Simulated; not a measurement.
## 1 ML Fe on Cu(001), 3 substrate layers: parallel and opposed starts

Aim: find out whether 1 ML Fe on Cu(001), 3 substrate layers carries moments, and which collinear order costs least.

Method: r²SCAN; plane-wave spin-polarised DFT, collinear, PAW, relaxation of atoms; PAW set soft_1.

## 1. Set-up

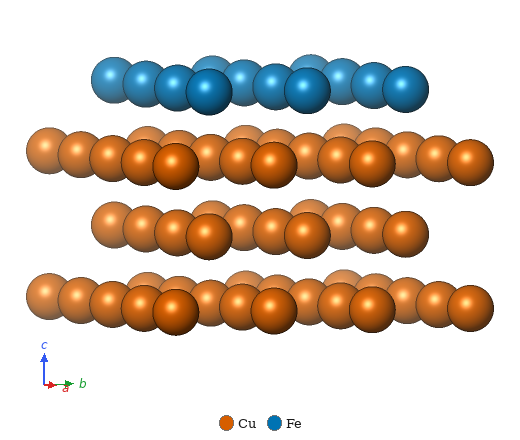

The starting structure, seen from the side, with the c axis up (copper orange, iron blue). 4×3×1 cells are drawn. Some periodic images of atoms are drawn too.

The cell holds 4 atoms: 3 Cu and 1 Fe. Cell: a = 2.556 Å, b = 2.556 Å, c = 19.397 Å, α = 90.0°, β = 90.0°, γ = 90.0°. pseudomorphic film on a typed substrate lattice, hard-sphere layer spacings, unrelaxed, 14 A of vacuum. Vacuum lies along c.

## 2. A first, coarse relaxation

The atoms that the input leaves free are moved downhill until their forces fall under the threshold; the cell stays fixed.

Input file input.yaml:

```yaml
crystal:
  lattice:
    - [2.556191, 0.0, 0.0]
    - [0.0, 2.556191, 0.0]
    - [0.0, 0.0, 19.396817]
  atoms:
    - { symbol: Cu, position: [0.0, 0.0, 0.360884] }
    - { symbol: Cu, position: [0.5, 0.5, 0.454069] }
    - { symbol: Cu, position: [0.0, 0.0, 0.547255] }
    - { symbol: Fe, position: [0.5, 0.5, 0.639116], spin: 2.8 }
magnetization:
  spin_polarized: true
kpoints:
  mp_grid: { grid: [10, 10, 1] }
hamiltonian:
  xc: r2scan
  pseudopotentials: { kind: paw, paw: { folder: soft_1 } }
scf:
  occupations: { method: fermi_dirac, width: 0.1 }
  lower_state_search: "off"
relax:
  adjacent_minimum: "off"
  f_tol: 0.05
  max_steps: 40
```

Run with:

```sh
dft run input.yaml --threads 4 --pin off --max-ram 8192MiB --backend cpu --events-out ev --progress --plain --runs-dir out
```

Numbers of over 12 decimals in the logs are rounded to 6 here.

The log of the run:

```text
Engine: dft, aarch64-unknown-linux-gnu
Pseudopotentials: kind: paw
Pseudopotential: Cu, paw, valence charge 19, recommended cutoff 500 eV (meta_gga), soft_1/Cu.paw
Pseudopotential: Fe, paw, valence charge 16, recommended cutoff 500 eV (meta_gga), soft_1/Fe.paw
Functional definition: r2SCAN
  parameter k0 = 0.174
  parameter k1 = 0.065
  parameter a1 = 4.9479
  exchange = r2scan_x(k0 = k0, k1 = k1, a1 = a1)
  correlation = r2scan_c
Crystal: 4 atoms, lattice volume = 126.741 Å³
Basis set: ecut = 500 eV, 3267 PW (Γ), exchange–correlation on 80×80×576 points (64 copies of the dense FFT grid, shifted against one another)
Bands: 46, of which v1, the nominal top of the filled ones, is band 37 counted from 1 (36 counted from 0)
Symmetry: 8 space group operations
Space group: P4mm (ITA 99), of the structure as read, at distance tolerance 5.0e-5 Å
Magnetic group: BNS 99.163 (UNI 823), of the structure as read, at distance tolerance 5.0e-5 Å
k-points: 21 of 100
Non-local potential: Cu, projectors of the file, l = 0: 3, l = 1: 2, l = 2: 3, l = 3: 1
Non-local potential: Fe, projectors of the file, l = 0: 3, l = 1: 2, l = 2: 3, l = 3: 1
PAW form: soft (Blöchl's): semilocal exchange-correlation on the pseudo side does not see the compensation charge
PAW frozen core: Cu, regenerated for the run's functional (the file was generated under x = pbe(κ = 0.804, μ = 0.219515), c = pbe(β = 0.066725))
PAW frozen core: Fe, regenerated for the run's functional (the file was generated under x = pbe(κ = 0.804, μ = 0.219515), c = pbe(β = 0.066725))
PAW one-centre angular grid: Cu, 590 points (default); XC on 160 Gauss nodes
PAW one-centre angular grid: Fe, 590 points (default); XC on 160 Gauss nodes
Initial density: superposition of atomic densities (neutral atoms: chi_scale 0, normalization atom)
Starting moments: Σ|m| = 2.8 μB on 1 of 4 sites
Initial wavefunctions: pseudopotential atomic-orbital guess
Functional: x = r2scan, c = r2scan; τ floored in thin density (d = 2e-4 eV/Å³)
SCF iter   1: F=-24019.097500 eV  HF=-24383.079000 eV  |F-HF|=3.64e2  |Δ(HF+E_count)|=         —  Δρ=2.13e-1 (↑1.29e-1 ↓2.13e-1)  dr2=3.74e2  dr2_τ=3.51e-1  dr2_m=6.01e0  M=0.487 μB ∫|m|=0.659 μB  β_m=0.30  ethr=3.10e-3  ⟨swp⟩=9.3  Hψ=8999  notcnv=0  defer=8
preconditioner: auto → LDOS  [metal: Δε(μ)=0.005 eV  Ē_g=7.709 eV  σ=0.100 eV  W_gap=0.01  n_scr=26 (ndim 8)  ℏωp=21.1 eV  f_vac=0.559  D(μ)=9.86/eV (n_scr^D=126)]
spin=Collinear: LDOS preconditioning applied to the charge; magnetization (m = ρ↑ − ρ↓) channel mixes plain (no charge-response kernel on spin).
SCF iter   2: F=-24222.171964 eV  HF=-24379.108168 eV  |F-HF|=1.57e2  |Δ(HF+E_count)|=    3.97e0  Δρ=1.19e-1 (↑7.16e-2 ↓1.19e-1)  dr2=1.61e2  dr2_τ=1.18e-1  dr2_m=9.86e-1  M=1.129 μB ∫|m|=1.247 μB  β_m=0.30  ethr=3.10e-3  ⟨swp⟩=3.0  Hψ=4184  notcnv=0  defer=86  κ⁻¹=1.0e0(r=1)
SCF iter   3: F=-24365.130791 eV  HF=-24377.514299 eV  |F-HF|=1.24e1  |Δ(HF+E_count)|=    1.59e0  Δρ=4.90e-2 (↑4.90e-2 ↓4.77e-2)  dr2=1.31e1  dr2_τ=4.30e-1  dr2_m=8.08e-1  M=2.404 μB ∫|m|=2.550 μB  β_m=1.00  ethr=3.10e-3  ⟨swp⟩=2.9  Hψ=3680  notcnv=0  defer=104  κ⁻¹=6.9e-2(r=2)
SCF iter   4: F=-24374.856942 eV  HF=-24376.822629 eV  |F-HF|=1.97e0  |Δ(HF+E_count)|=   6.92e-1  Δρ=1.87e-2 (↑1.87e-2 ↓1.67e-2)  dr2=2.90e0  dr2_τ=1.12e-1  dr2_m=1.87e-1  M=2.616 μB ∫|m|=2.886 μB  β_m=1.00  ethr=3.10e-3  ⟨swp⟩=2.1  Hψ=3452  notcnv=0  defer=93  κ⁻¹=9.4e-3(r=3)
SCF iter   5: F=-24377.454286 eV  HF=-24376.894436 eV  |F-HF|=5.60e-1  |Δ(HF+E_count)|=   7.18e-2  Δρ=1.31e-2 (↑9.32e-3 ↓1.31e-2)  dr2=2.16e-1  dr2_τ=3.91e-2  dr2_m=8.55e-2  M=2.788 μB ∫|m|=3.140 μB  β_m=1.20  ethr=3.10e-3  ⟨swp⟩=2.0  Hψ=2514  notcnv=0  defer=90
Mixer restart at iter 5: flushing history
[...]
SCF iter  11: F=-24377.678686 eV  HF=-24377.676160 eV  |F-HF|=2.53e-3  |Δ(HF+E_count)|=   1.73e-3  Δρ=4.61e-4 (↑3.24e-4 ↓4.61e-4)  dr2=7.00e-4  dr2_τ=5.62e-6  dr2_m=3.64e-5  M=2.946 μB ∫|m|=3.502 μB  β_m=1.20  ethr=1.68e-6  ⟨swp⟩=2.6  Hψ=3657  notcnv=0  defer=89  κ⁻¹=1.4e-3(r=6)
SCF iter  12: F=-24377.679176 eV  HF=-24377.678992 eV  |F-HF|=1.84e-4  |Δ(HF+E_count)|=   2.83e-3  Δρ=2.42e-4 (↑1.72e-4 ↓2.42e-4)  dr2=1.80e-4  dr2_τ=2.06e-6  dr2_m=6.61e-6  M=2.941 μB ∫|m|=3.493 μB  β_m=1.20  ethr=9.59e-7  ⟨swp⟩=2.0  Hψ=3438  notcnv=0  defer=89  κ⁻¹=2.2e-4(r=7)
SCF iter  13: F=-24377.679292 eV  HF=-24377.679157 eV  |F-HF|=1.35e-4  |Δ(HF+E_count)|=   1.65e-4  Δρ=9.90e-5 (↑9.28e-5 ↓9.90e-5)  dr2=3.07e-5  dr2_τ=3.86e-7  dr2_m=1.15e-6  M=2.939 μB ∫|m|=3.490 μB  β_m=1.20  ethr=2.47e-7  ⟨swp⟩=2.1  Hψ=3396  notcnv=0  defer=89  κ⁻¹=7.5e-5(r=8)
SCF iter  14: F=-24377.679311 eV  HF=-24377.679299 eV  |F-HF|=1.24e-5  |Δ(HF+E_count)|=   1.42e-4  Δρ=3.94e-5 (↑3.61e-5 ↓3.94e-5)  dr2=5.51e-6  dr2_τ=3.88e-8  dr2_m=1.25e-7  M=2.939 μB ∫|m|=3.491 μB  β_m=1.20  ethr=4.21e-8  ⟨swp⟩=4.6  Hψ=6047  notcnv=0  κ⁻¹=2.4e-5(r=8)
SCF iter  15: F=-24377.679312 eV  HF=-24377.679303 eV  |F-HF|=8.23e-6  |Δ(HF+E_count)|=   4.52e-6  Δρ=3.08e-5 (↑2.24e-5 ↓3.08e-5)  dr2=3.87e-6  dr2_τ=2.77e-8  dr2_m=2.24e-7  M=2.939 μB ∫|m|=3.491 μB  ethr=7.55e-9  ⟨swp⟩=2.0  Hψ=6158  notcnv=0
SCF 1 converged in 15 iterations: F = -24377.679312 eV  dr2 = 3.87e-6
[...]
relax step   1: F+E_penalty+E_count = -24377.67931171 eV  Δ(F+E_penalty+E_count) = +0.000e0 eV  max|allowed force component| = 3.741e-1 eV/Å  Δτ_max = 0.0000 Å  (15 SCF iters, dr2 threshold 6.25e-5 eV, accepted)
[...]
relax step   2: F+E_penalty+E_count = -24377.69380905 eV  Δ(F+E_penalty+E_count) = -1.450e-2 eV  max|allowed force component| = 2.395e-1 eV/Å  Δτ_max = 0.0285 Å  (7 SCF iters, dr2 threshold 8.75e-6 eV, accepted)
[...]
relax step   4: F+E_penalty+E_count = -24377.70269387 eV  Δ(F+E_penalty+E_count) = -1.444e-6 eV  max|allowed force component| = 1.918e-2 eV/Å  Δτ_max = 0.0000 Å  (6 SCF iters, accepted)
[...]
spin=Collinear: LDOS preconditioning applied to the charge; magnetization (m = ρ↑ − ρ↓) channel mixes plain (no charge-response kernel on spin).
[...]
SCF 5 converged in 2 iterations: F = -24377.702694 eV  dr2 = 3.94e-8
SCF converged after 2 iterations
Stability not checked: this state was not tested for a lower state beside it, because the mixer in use, unlike msr1, does not test its closes by its own steps (another_mixer; see scf.mixing.algorithm and scf.lower_state_search)
Magnetization: 2.9515 μB (37.9758 up, 35.0242 down)
Absolute magnetization: 3.5069 μB (∫|ρ↑−ρ↓|, with the PAW one-centre terms)
Spin contamination: 0.3399 ħ² per cell (⟨S²⟩ above its minimum at these occupations)
Per-site moments (μB) at R_I (Å): [(-0.00468652, 1.025686), (-0.012285, 1.025686), (0.022632, 1.048936), (3.103286, 1.0544287875)]
Free energy (F): -24377.702694 eV
Harris-Foulkes:  -24377.702694 eV  (|F-HF|=2.06e-8)
Internal energy: -24377.627071 eV  (E = F + TS)
E sigma→0 (E₀):  -24377.664882 eV
Entropy (-TS):   -0.075623 eV (-18.906 meV/atom)
Fermi energy:    3.380918 eV
--- Per-component energies (eV) ---
  E_band       = -2386.041238
  E_kinetic    = 1106.701679
  E_local      = -116218.128918  (includes V_loc(G=0)·N_el)
  E_nonlocal   = 2993.899817
  E_hartree    = 56422.548083
  E_xc         = -289.199022
  E_vxc        = -424.823165  (∫ρ·V_xc dr)
  E_paw        = -6895.887374  (= ΣΔE_a)
  E_vpaw       = -2717.544327  (= ΣTr[D̂ρ^β])
  E_aug_tail   = 0.000115  (compensation charges beyond the density's cutoff)
  E_vtau       = 28.779852  (kinetic-family band-sum trace: ∫τ·v_τ [+ j·A + Jᵃ·Aᵃ] dr)
  E_ewald      = 38503.631344
  E_core_change = -1.192794  (= ΣΔE_core)
  E_smearing   = -0.075623  (= −TS)
  E_closure    = 0.000000  (closes the sum)
  Σ components = -24377.702694   (vs F -24377.702694, Δ=0.00e0)
--- Forces (eV/Å), atoms counted from 1 ---
  atom   1  Cu    -0.00000000     0.00000000    -0.01444156
  atom   2  Cu     0.00000000     0.00000000     0.01916916
  atom   3  Cu     0.00000000     0.00000000    -0.00439347
  atom   4  Fe    -0.00000000     0.00000000    -0.00036806
  max |Σ_I F_I| component: 3.39e-5 eV/Å
--- Relaxed structure (4 steps of the walk, 4 accepted, 0 SCFs on fresh bases) ---
  F+E_penalty+E_count = -24377.70269387 eV   max|allowed force component| = 1.918e-2 eV/Å
  atoms:
    - { symbol: Cu, position: [0, 0.0, 0.364711] }
    - { symbol: Cu, position: [0.5, 0.5, 0.452743] }
    - { symbol: Cu, position: [0, 0.0, 0.544955] }
    - { symbol: Fe, position: [0.5, 0.5, 0.638915] }
```

Wall time 57 s (4 threads of Arm Neoverse V1, shared host); peak memory 0.76 GiB.

Relaxation path:

```tsv
step	energy less that of the first step (eV)	largest force component (eV/Å)
1	0.0000	0.3741
2	-0.0145	0.2395
3	-0.0234	0.0195
4	-0.0234	0.0192
```

The run keeps the 8 symmetry operations that it works with, so distortions that break them were not tested.

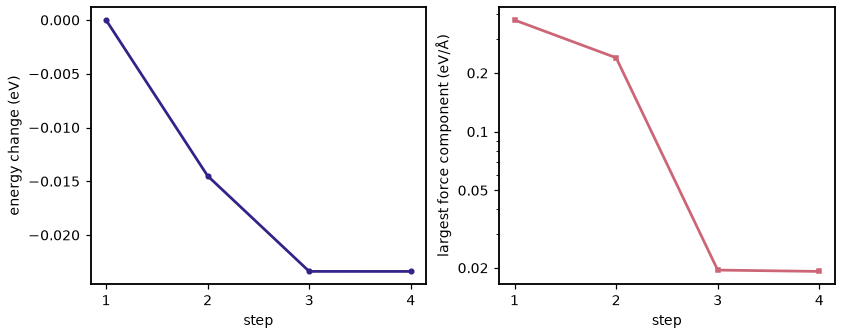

Energy and largest force along the relaxation.

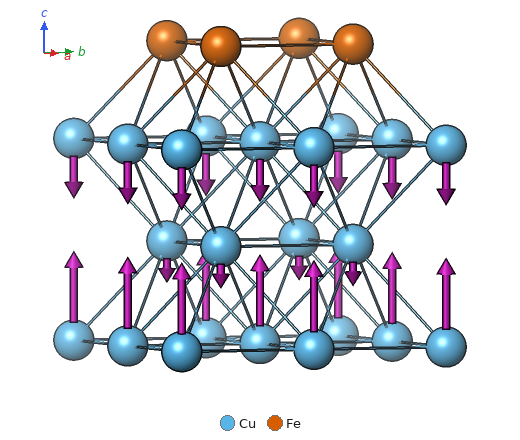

Displacements in the relaxation, exaggerated; the longest in the cell stands for 0.07 Å. 2×2×1 cells are drawn. Some periodic images of atoms are drawn too.

The atoms that moved most (Å):

```tsv
atom	dx	dy	dz	length
Cu1	0.000	0.000	0.074	0.074
Cu3	0.000	0.000	-0.045	0.045
Cu2	0.000	0.000	-0.026	0.026
```

The relaxed structure:

```xyz
4
Lattice="2.5562 0.0000 0.0000 0.0000 2.5562 0.0000 0.0000 0.0000 19.3968" Properties=species:S:1:pos:R:3
Cu    0.0000    0.0000    7.0742
Cu    1.2781    1.2781    8.7818
Cu    0.0000    0.0000   10.5704
Fe    1.2781    1.2781   12.3929
```

The relaxation ends 5.8 meV an atom lower, with a largest force component of 0.019 eV/Å.

## 3. Relaxation

Starting from the last geometry, the atoms are relaxed further.

input.yaml, the sections that differ from step 2:

```yaml
crystal:
  lattice:
    - [2.556191, 0.0, 0.0]
    - [0.0, 2.556191, 0.0]
    - [0.0, 0.0, 19.396817]
  atoms:
    - { symbol: Cu, position: [0.0, 0.0, 0.36471103] }
    - { symbol: Cu, position: [0.5, 0.5, 0.45274286] }
    - { symbol: Cu, position: [0.0, 0.0, 0.54495488] }
    - { symbol: Fe, position: [0.5, 0.5, 0.63891523], spin: 2.8 }
kpoints:
  mp_grid: { grid: [14, 14, 1] }
relax:
  adjacent_minimum: "off"
  f_tol: 0.01
  max_steps: 60
# magnetization, hamiltonian, scf: as in step 2
```

The log of the run:

```text
[...]
Crystal: 4 atoms, lattice volume = 126.741 Å³
Basis set: ecut = 500 eV, 3267 PW (Γ), exchange–correlation on 80×80×576 points (64 copies of the dense FFT grid, shifted against one another)
Bands: 46, of which v1, the nominal top of the filled ones, is band 37 counted from 1 (36 counted from 0)
Symmetry: 8 space group operations
[...]
k-points: 36 of 196
[...]
Starting moments: Σ|m| = 2.8 μB on 1 of 4 sites
[...]
SCF iter   1: F=-24031.268792 eV  HF=-24382.970651 eV  |F-HF|=3.52e2  |Δ(HF+E_count)|=         —  Δρ=2.12e-1 (↑1.29e-1 ↓2.12e-1)  dr2=3.61e2  dr2_τ=3.42e-1  dr2_m=5.89e0  M=0.508 μB ∫|m|=0.677 μB  β_m=0.30  ethr=3.10e-3  ⟨swp⟩=9.1  Hψ=15332  notcnv=0  defer=25
[...]
SCF iter  16: F=-24377.706152 eV  HF=-24377.706151 eV  |F-HF|=1.55e-6  |Δ(HF+E_count)|=   1.01e-5  Δρ=1.57e-5 (↑1.40e-5 ↓1.57e-5)  dr2=1.12e-6  dr2_τ=9.92e-9  dr2_m=1.80e-8  M=2.944 μB ∫|m|=3.500 μB  ethr=3.42e-9  ⟨swp⟩=3.0  Hψ=12822  notcnv=0
SCF 1 converged in 16 iterations: F = -24377.706152 eV  dr2 = 1.12e-6
[...]
relax step   1: F+E_penalty+E_count = -24377.70615223 eV  Δ(F+E_penalty+E_count) = +0.000e0 eV  max|allowed force component| = 2.783e-2 eV/Å  Δτ_max = 0.0000 Å  (16 SCF iters, dr2 threshold 2.50e-6 eV, accepted)
[...]
relax step   2: F+E_penalty+E_count = -24377.70618107 eV  Δ(F+E_penalty+E_count) = -2.885e-5 eV  max|allowed force component| = 1.913e-2 eV/Å  Δτ_max = 0.0008 Å  (5 SCF iters, accepted)
[...]
relax step   3: F+E_penalty+E_count = -24377.70620348 eV  Δ(F+E_penalty+E_count) = -2.241e-5 eV  max|allowed force component| = 1.629e-3 eV/Å  Δτ_max = 0.0018 Å  (6 SCF iters, accepted)
[...]
SCF 4 converged in 2 iterations: F = -24377.706204 eV  dr2 = 2.91e-8
SCF converged after 2 iterations
[...]
Magnetization: 2.9446 μB (37.9723 up, 35.0277 down)
Absolute magnetization: 3.5050 μB (∫|ρ↑−ρ↓|, with the PAW one-centre terms)
[...]
Per-site moments (μB) at R_I (Å): [(-0.00652531, 1.026764), (-0.015090, 1.026764), (0.022218, 1.047867), (3.102467, 1.0544287875)]
Free energy (F): -24377.706204 eV
[...]
Internal energy: -24377.630788 eV  (E = F + TS)
E sigma→0 (E₀):  -24377.668496 eV
Entropy (-TS):   -0.075415 eV (-18.854 meV/atom)
Fermi energy:    3.383689 eV
[...]
--- Forces (eV/Å), atoms counted from 1 ---
  atom   1  Cu    -0.00000000     0.00000000     0.00062213
  atom   2  Cu     0.00000000     0.00000000    -0.00162098
  atom   3  Cu     0.00000000     0.00000000     0.00111411
  atom   4  Fe     0.00000000     0.00000000    -0.00011129
  max |Σ_I F_I| component: 3.97e-6 eV/Å
--- Relaxed structure (3 steps of the walk, 3 accepted, 0 SCFs on fresh bases) ---
  F+E_penalty+E_count = -24377.70620348 eV   max|allowed force component| = 1.629e-3 eV/Å
  atoms:
    - { symbol: Cu, position: [0, 0.0, 0.364649] }
    - { symbol: Cu, position: [0.5, 0.5, 0.452877] }
    - { symbol: Cu, position: [0, 0.0, 0.544898] }
    - { symbol: Fe, position: [0.5, 0.5, 0.638900] }
```

Wall time 73 s (4 threads); peak memory 0.87 GiB.

Hardly anything moved in the relaxation; the energy changed by under 0.2 meV an atom.

## 4. Run 1 (ferro +)

The first start has every moment pointing the same way.

input.yaml, the sections that differ from step 3:

```yaml
crystal:
  lattice:
    - [2.556191, 0.0, 0.0]
    - [0.0, 2.556191, 0.0]
    - [0.0, 0.0, 19.396817]
  atoms:
    - { symbol: Cu, position: [0.0, 0.0, 0.3646487] }
    - { symbol: Cu, position: [0.5, 0.5, 0.45287663] }
    - { symbol: Cu, position: [0.0, 0.0, 0.5448985] }
    - { symbol: Fe, position: [0.5, 0.5, 0.63890017], spin: 2.8 }
checkpoint:
  write: ground.run
  compress: false
  write_wavefunctions: false
  write_every: 100000
# magnetization, kpoints, hamiltonian, scf: as in step 3
# relax: removed
```

The log of the run:

```text
[...]
Crystal: 4 atoms, lattice volume = 126.741 Å³
Basis set: ecut = 500 eV, 3267 PW (Γ), exchange–correlation on 80×80×576 points (64 copies of the dense FFT grid, shifted against one another)
Bands: 46, of which v1, the nominal top of the filled ones, is band 37 counted from 1 (36 counted from 0)
Symmetry: 8 space group operations
[...]
k-points: 36 of 196
[...]
Starting moments: Σ|m| = 2.8 μB on 1 of 4 sites
[...]
SCF iter   1: F=-24031.086963 eV  HF=-24382.969732 eV  |F-HF|=3.52e2  |Δ(HF+E_count)|=         —  Δρ=2.12e-1 (↑1.29e-1 ↓2.12e-1)  dr2=3.61e2  dr2_τ=3.42e-1  dr2_m=5.89e0  M=0.508 μB ∫|m|=0.677 μB  β_m=0.30  ethr=3.10e-3  ⟨swp⟩=9.1  Hψ=15314  notcnv=0  defer=25
[...]
SCF iter  19: F=-24377.706204 eV  HF=-24377.706203 eV  |F-HF|=3.92e-8  |Δ(HF+E_count)|=   3.14e-7  Δρ=1.50e-6 (↑1.23e-6 ↓1.50e-6)  dr2=9.99e-9  dr2_τ=6.84e-11  dr2_m=1.93e-10  M=2.945 μB ∫|m|=3.500 μB  ethr=7.29e-11  ⟨swp⟩=3.1  Hψ=8344  notcnv=0
SCF 1 converged in 19 iterations: F = -24377.706204 eV  dr2 = 9.99e-9
[...]
this state was not tested for a lower state beside it, because the mixer in use, unlike msr1, does not test its closes by its own steps (another_mixer; see scf.mixing.algorithm and scf.lower_state_search)
SCF converged after 19 iterations
Magnetization: 2.9446 μB (37.9723 up, 35.0277 down)
Absolute magnetization: 3.5050 μB (∫|ρ↑−ρ↓|, with the PAW one-centre terms)
[...]
Per-site moments (μB) at R_I (Å): [(-0.0065257, 1.026764), (-0.015090, 1.026764), (0.022225, 1.047867), (3.102460, 1.0544287875)]
Free energy (F): -24377.706204 eV
[...]
Internal energy: -24377.630789 eV  (E = F + TS)
E sigma→0 (E₀):  -24377.668496 eV
Entropy (-TS):   -0.075414 eV (-18.854 meV/atom)
Fermi energy:    3.383634 eV
[...]
```

The job ended after 41 s (4 threads; peak memory 0.84 GiB; 2.7 min of CPU time).

The column dr2 measures how far the density is from self-consistency, as an energy; F and HF (Harris–Foulkes) agree once it is small.

Site moment by atom:

```tsv
atom	site moment (μB)
Cu1	-0.01
Cu2	-0.02
Cu3	0.02
Fe4	3.10
```

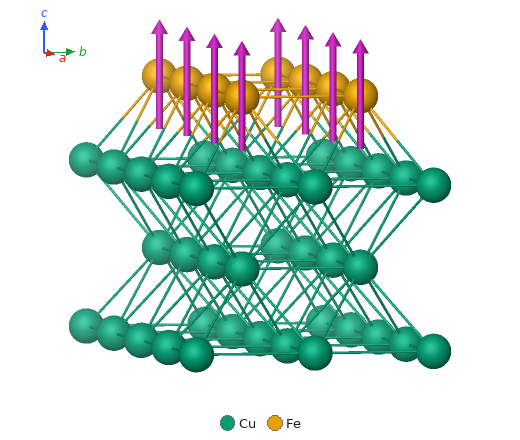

Site moment as arrows, the longest 3.10 μB. Up and down stand for the sign. Arrows give size and sign along the axis of quantisation, drawn up and down the page. 4×2×1 cells are drawn. Some periodic images of atoms are drawn too.

The run ends ferromagnetic, with moments up to 3.10 μB.

(Continued in part 2 of 2.)

[Logs and program files are shortened in this print: banners, set-up blocks, solver, clock and traceback lines can be left out without a mark of their own.]

[Logs are printed without paths, hosts, clocks, repeated set-up lines and the standing remarks that a program may print on its own settings, such as how far it seeks lower states.]

[Hosts, paths, dates, database ids (printed as entryN), source tags and the programs' standing remarks are cut or masked in the printed files.]

[Where a cell is said to come from a database of computed structures, the database is the Materials Project.]
